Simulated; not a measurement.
Single-point calculation of Zr4CuS8

- system: Zr4CuS8 (slab, 13 atoms in the cell)
- method: DFT, PBE, dispersion d3bj, plane waves, PAW, PAW set soft_1

The run did not end well.

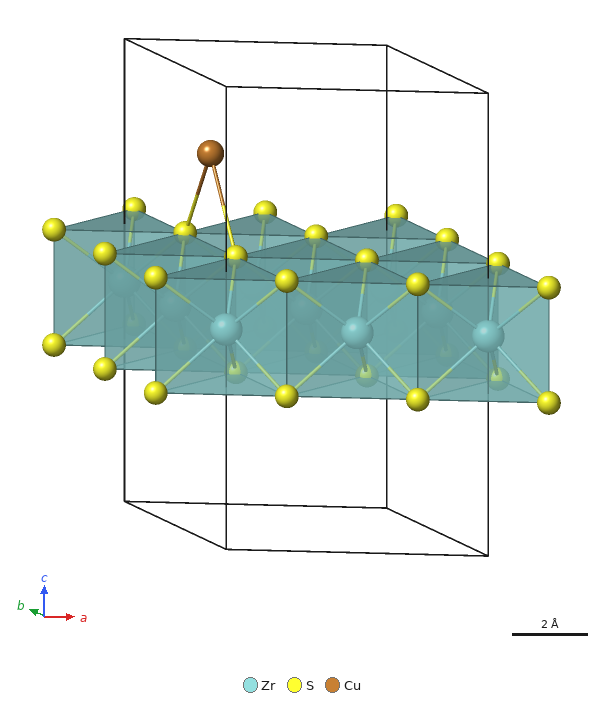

Figure 1. The structure (polyhedral view of the cell of the calculation, with the vacuum cut short, seen slightly off an axis; polyhedra are completed across the faces of the cell). An atom can appear more than once, as a periodic image.

## The input
```yaml
crystal:
  lattice:
    - [7.0834467283, 1.0e-10, 0.0]
    - [-3.5417233642, 6.134444813, 0.0]
    - [0.0, 0.0, 20.4514113258]
  atoms:
    - { symbol: Zr, position: [0.0, 0.0, 0.2726318284] }
    - { symbol: Zr, position: [0.0, 0.5, 0.2726318284] }
    - { symbol: Zr, position: [0.5, 0.0, 0.2726318284] }
    - { symbol: Zr, position: [0.5, 0.5, 0.2726318284] }
    - { symbol: S, position: [0.1666666667, 0.3333333333, 0.3496781328] }
    - { symbol: S, position: [0.1666666667, 0.8333333333, 0.3496781328] }
    - { symbol: S, position: [0.6666666667, 0.3333333333, 0.3496781328] }
    - { symbol: S, position: [0.6666666667, 0.8333333333, 0.3496781328] }
    - { symbol: S, position: [0.1666666667, 0.3333333333, 0.195585524] }
    - { symbol: S, position: [0.1666666667, 0.8333333333, 0.195585524] }
    - { symbol: S, position: [0.6666666667, 0.3333333333, 0.195585524] }
    - { symbol: S, position: [0.6666666667, 0.8333333333, 0.195585524] }
    - { symbol: Cu, position: [0.1666666667, 0.5833333333, 0.4719190853], spin: 1.0 }
basis:
  ecutwfc: 420
kpoints:
  mp_grid: { grid: [6, 6, 1] }
hamiltonian:
  xc: pbe
  pseudopotentials: { kind: paw, paw: { folder: soft_1 } }
  dispersion: d3bj
scf:
  occupations: { method: gaussian, width: 0.05 }
  mixing: { algorithm: broyden, beta: 1.0, ndim: 1, preconditioner: none }
  max_iter: 50
output:
  forces: true
  eigenvalues: true
magnetization:
  spin_polarized: true
efield:
  axis: 3
  dipole_correction: true
  ramp_width: 0.04
```

Launched with:
```bash
dft run input.yaml --threads 2 --pin off --max-ram 6144MiB --backend cpu --events-out ev --progress --plain --runs-dir out
```

## The program's output
```
Engine: dft, x86_64-unknown-linux-gnu
Pseudopotentials: kind: paw
Pseudopotential: Zr, paw, valence charge 12, recommended cutoff 420 eV (normal), [file]
Pseudopotential: S, paw, valence charge 6, recommended cutoff 420 eV (normal), [file]
Pseudopotential: Cu, paw, valence charge 19, recommended cutoff 420 eV (normal), [file]
Functional definition: PBE
  parameter kappa = 0.804
  parameter beta = 0.06672455060314922
  exchange = pbe_x(kappa = kappa, mu = beta*pi^2/3)
  correlation = pbe_c(beta = beta)
Crystal: 13 atoms, lattice volume = 888.675 Å³
Basis set: ecut = 420 eV, 17379 PW (Γ), exchange–correlation on 96×96×288 points (8 copies of the dense FFT grid, shifted against one another)
Bands: 71, of which v1, the nominal top of the filled ones, is band 58 counted from 1 (57 counted from 0)
Symmetry: 2 space group operations
k-points: 13 of 36 (time reversal used)
Non-local potential: Zr, projectors of the file, l = 0: 3, l = 1: 2, l = 2: 2, l = 3: 1
Non-local potential: S, projectors of the file, l = 0: 2, l = 1: 2, l = 2: 1
Non-local potential: Cu, projectors of the file, l = 0: 3, l = 1: 2, l = 2: 3, l = 3: 1
PAW form: soft (Blöchl's): semilocal exchange-correlation on the pseudo side does not see the compensation charge
PAW one-centre angular grid: Zr, 590 points (default); XC on 64 Gauss nodes
PAW one-centre angular grid: S, 110 points (default); XC on 64 Gauss nodes
PAW one-centre angular grid: Cu, 590 points (default); XC on 64 Gauss nodes
Initial density: superposition of atomic densities (neutral atoms: chi_scale 0, normalization atom)
Starting moments: Σ|m| = 1 μB on 1 of 13 sites
Initial wavefunctions: pseudopotential atomic-orbital guess
Functional: x = pbe(κ = 0.804, μ = 0.2195149727645171), c = pbe(β = 0.06672455060314922)
SCF iter   1: F=—  HF=-30608.163389 eV  |F-HF|=—  |Δ(HF+E_count)|=         —  Δρ=1.51e-1 (↑7.33e-2 ↓1.51e-1)  dr2=7.03e2  dr2_m=1.25e1  M=3.389 μB ∫|m|=3.421 μB  β_m=1.00  ethr=3.10e-3  p=0.000 e·Å  D=3.90e-7 V/Å  ΔV_dip=-0.00 eV  dr2_dipole=9.37e1  V_vac-E_F(+/−)=5.48/5.48 eV  ⟨swp⟩=8.1  Hψ=9055  notcnv=0  defer=18
efield: sawtooth ramp at fractional position 0.8138 (placed from the atoms, in the widest stretch of the axis that holds none; the zero of the levels goes with the place), width 0.0400; the density the first Hamiltonian is built on has a dipole p = 0.000 e·Å; the dipole correction subtracts the counter field D = 3.90e-7 V/Å, which shifts the + side's vacuum level by -0.00 eV against the − side's; the planar-averaged density in the ramp window peaks in size at 2.7e-6 e/Å³
SCF iter   2: F=—  HF=-39676.485414 eV  |F-HF|=—  |Δ(HF+E_count)|=    9.07e3  Δρ=4.05e-1 (↑3.26e-1 ↓4.05e-1)  dr2=6.09e4  dr2_m=2.41e1  M=1.511 μB ∫|m|=1.768 μB  β_m=1.00  ethr=3.10e-3  p=30.339 e·Å  D=6.18e0 V/Å  ΔV_dip=-126.34 eV  dr2_dipole=4.37e4  V_vac-E_F(+/−)=-13.67/112.67 eV  ⟨swp⟩=36.1  Hψ=58707  notcnv=0  defer=313  κ⁻¹=1.0e0(r=1)
SCF iter   3: F=—  HF=-31396.652243 eV  |F-HF|=—  |Δ(HF+E_count)|=    8.28e3  Δρ=2.12e-1 (↑2.10e-1 ↓2.12e-1)  dr2=4.93e3  dr2_m=9.56e-3  M=0.013 μB ∫|m|=0.051 μB  β_m=1.00  ethr=3.10e-3  p=-12.211 e·Å  D=-2.49e0 V/Å  ΔV_dip=50.85 eV  dr2_dipole=6.91e2  V_vac-E_F(+/−)=59.27/8.87 eV  ⟨swp⟩=26.4  Hψ=51026  notcnv=0  defer=269  κ⁻¹=1.0e0(r=1)
SCF iter   4: F=—  HF=-44717.731719 eV  |F-HF|=—  |Δ(HF+E_count)|=    1.33e4  Δρ=4.89e-1 (↑4.89e-1 ↓4.89e-1)  dr2=5.91e4  dr2_m=8.07e-4  M=-0.131 μB ∫|m|=0.176 μB  β_m=1.00  ethr=3.10e-3  p=-13.593 e·Å  D=-2.77e0 V/Å  ΔV_dip=56.61 eV  dr2_dipole=3.38e4  V_vac-E_F(+/−)=42.19/-15.47 eV  ⟨swp⟩=45.8  Hψ=80518  notcnv=45  defer=338  κ⁻¹=1.0e0(r=1)
SCF iter   5: F=—  HF=-38298.358152 eV  |F-HF|=—  |Δ(HF+E_count)|=    6.42e3  Δρ=4.03e-1 (↑4.03e-1 ↓3.97e-1)  dr2=1.88e4  dr2_m=1.34e-1  M=-0.413 μB ∫|m|=0.865 μB  β_m=1.00  ethr=3.10e-3  p=10.043 e·Å  D=2.05e0 V/Å  ΔV_dip=-41.82 eV  dr2_dipole=1.14e3  V_vac-E_F(+/−)=151.48/192.09 eV  ⟨swp⟩=46.0  Hψ=109648  notcnv=1259  defer=319  κ⁻¹=1.0e0(r=1)
SCF iter   6: F=—  HF=-86887.222813 eV  |F-HF|=—  |Δ(HF+E_count)|=    4.86e4  Δρ=7.77e-1 (↑7.77e-1 ↓7.72e-1)  dr2=1.17e5  dr2_m=1.12e-1  M=0.236 μB ∫|m|=0.541 μB  β_m=1.00  ethr=3.10e-3  p=153.671 e·Å  D=3.13e1 V/Å  ΔV_dip=-639.93 eV  dr2_dipole=3.92e4  V_vac-E_F(+/−)=-6.52/632.77 eV  ⟨swp⟩=46.0  Hψ=93672  notcnv=339  defer=340  κ⁻¹=1.0e0(r=1)
SCF iter   7: F=—  HF=-35193.187264 eV  |F-HF|=—  |Δ(HF+E_count)|=    5.17e4  Δρ=4.10e-1 (↑4.10e-1 ↓4.09e-1)  dr2=1.88e4  dr2_m=5.03e-4  M=0.001 μB ∫|m|=0.023 μB  β_m=1.00  ethr=3.10e-3  p=-31.622 e·Å  D=-6.44e0 V/Å  ΔV_dip=131.69 eV  dr2_dipole=9.36e2  V_vac-E_F(+/−)=139.23/7.78 eV  ⟨swp⟩=45.6  Hψ=72898  notcnv=19  defer=320  κ⁻¹=1.0e0(r=1)
SCF iter   8: F=—  HF=-70452.796404 eV  |F-HF|=—  |Δ(HF+E_count)|=    3.53e4  Δρ=4.97e-1 (↑4.97e-1 ↓4.97e-1)  dr2=7.43e4  dr2_m=3.26e-3  M=-0.325 μB ∫|m|=0.509 μB  β_m=1.00  ethr=3.10e-3  p=-117.635 e·Å  D=-2.40e1 V/Å  ΔV_dip=489.87 eV  dr2_dipole=4.84e4  V_vac-E_F(+/−)=472.59/-17.30 eV  ⟨swp⟩=46.0  Hψ=100830  notcnv=533  defer=338
Mixer restart at iter 8: flushing history
spin-set hold released at iteration 8 (site moments contracting): the magnetisation degrees of freedom join the quasi-Newton model from the next iteration; the mixer history was flushed
SCF iter   9: F=—  HF=-171368.268989 eV  |F-HF|=—  |Δ(HF+E_count)|=    1.01e5  Δρ=7.49e-1 (↑7.47e-1 ↓7.49e-1)  dr2=1.28e5  dr2_m=4.25e-2  M=0.034 μB ∫|m|=0.868 μB  β_m=2.90  ethr=3.10e-3  p=572.016 e·Å  D=1.16e2 V/Å  ΔV_dip=-2382.04 eV  dr2_dipole=1.13e5  V_vac-E_F(+/−)=-7.22/2370.21 eV  ⟨swp⟩=46.0  Hψ=102959  notcnv=741  defer=337  κ⁻¹=1.0e0(r=1)
SCF iter  10: F=—  HF=-70638.298432 eV  |F-HF|=—  |Δ(HF+E_count)|=    1.01e5  Δρ=5.12e-1 (↑5.09e-1 ↓5.12e-1)  dr2=5.28e4  dr2_m=2.71e-1  M=-1.482 μB ∫|m|=1.987 μB  β_m=1.00  ethr=3.10e-3  p=140.555 e·Å  D=2.86e1 V/Å  ΔV_dip=-585.31 eV  dr2_dipole=1.47e3  V_vac-E_F(+/−)=409.86/992.78 eV  ⟨swp⟩=46.0  Hψ=120359  notcnv=1255  defer=341  κ⁻¹=1.0e0(r=1)
```

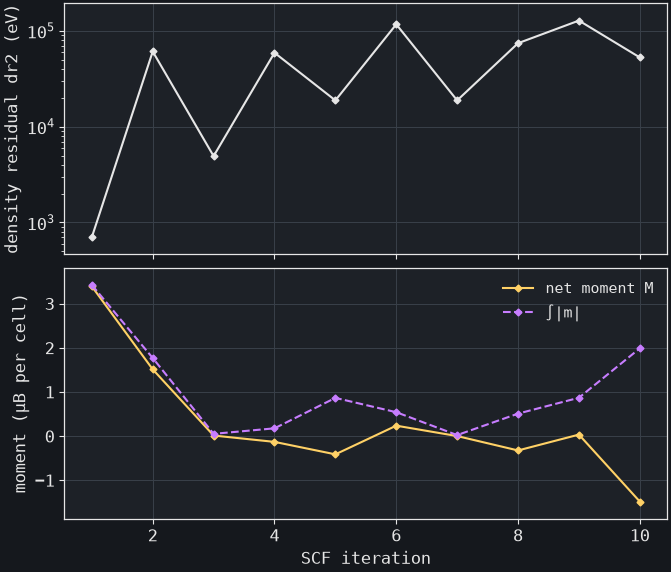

Figure 2. Convergence of the self-consistent field: density residual dr2 and magnetic moment against the SCF iteration. The run ended after 10 iterations. The net moment doesn't settle. Over the last steps it still swings between −1.5 and 0.2 μB per cell.

```
WARN: SCF iteration 10: the Harris–Foulkes energy stands at -7.0638e4 eV, against -30608.1634 eV at iteration 1 (that of least residual so far), and has stood under the runaway watch's bar for 3 iterations running; the SCF is not ended for it (`scf.max_iter` in the input reference has the rule and what to try)
```

## Outcome

```json
{"quantity": "outcome", "value": "stopped at the time limit"}
{"quantity": "hardware", "value": "2 threads of AMD EPYC (Zen 5), 32 GiB of memory available, shared host"}
{"quantity": "wall time", "value": "4.1 min (CPU time 8.1 min)"}
{"quantity": "peak memory", "value": "1.8 GiB"}
```

## Diagnosis

A setting was made wrong on purpose: mixing far too strong (`scf.mixing`). Undamped mixing lets the charge slosh. The run was cut off by its time limit, so the output is incomplete.
